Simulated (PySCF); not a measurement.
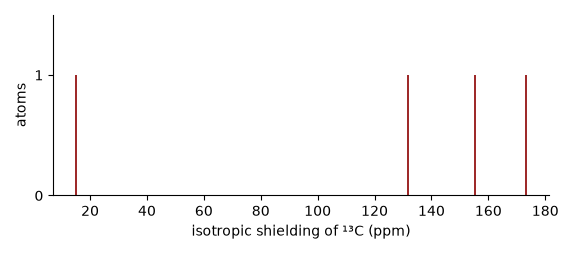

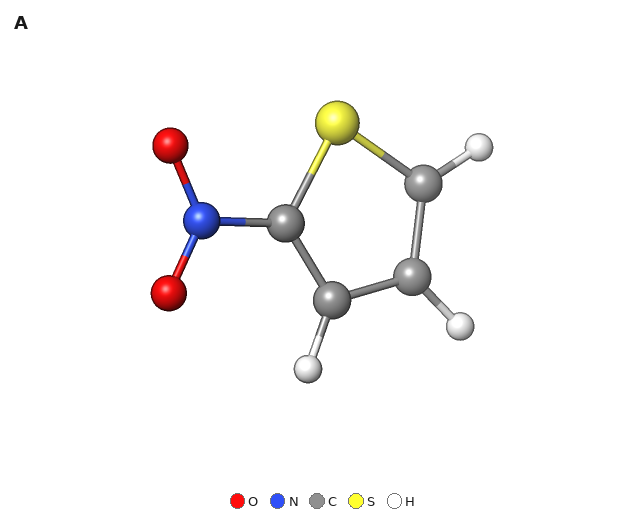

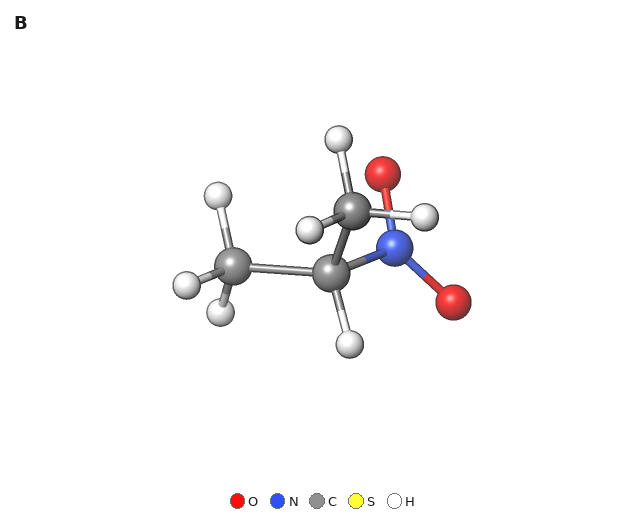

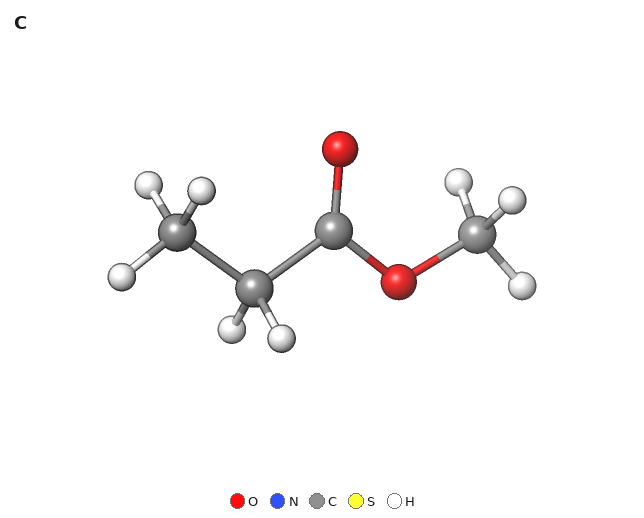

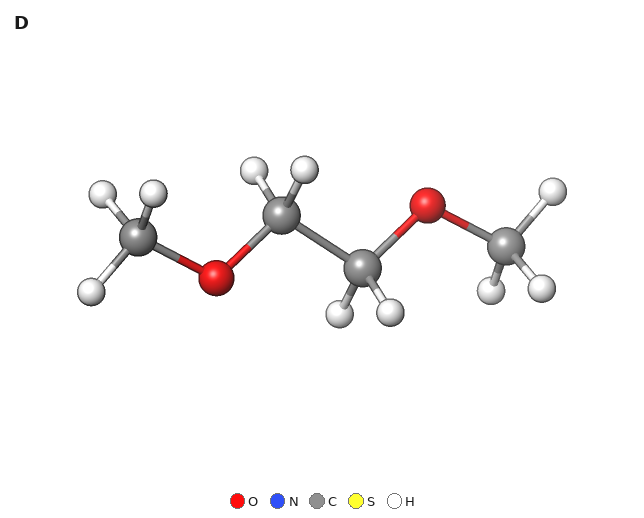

The sticks are computed shieldings of one of the molecules, for one fixed geometry (PBE0-D3(BJ)/def2-SVP) without averaging over rotations. Low shielding means a high chemical shift. Method: GIAO KT2/pcSseg-1 NMR shielding, non-relativistic, gas phase (PySCF 2.14.0).

### Match the spectrum to a structure.

C, `CCC(=O)OC`. Its 4 C atoms give lines at 14.9, 131.9, 155.4, 173.3 ppm.

Run times: 4 timed runs behind this (KT2/pcSseg-1 NMR shielding; inputs of 11 to 16 atoms) needed 14 to 20 s of wall time each, on one thread of Arm Neoverse V2. The hosts were shared with other jobs, which can slow a run.
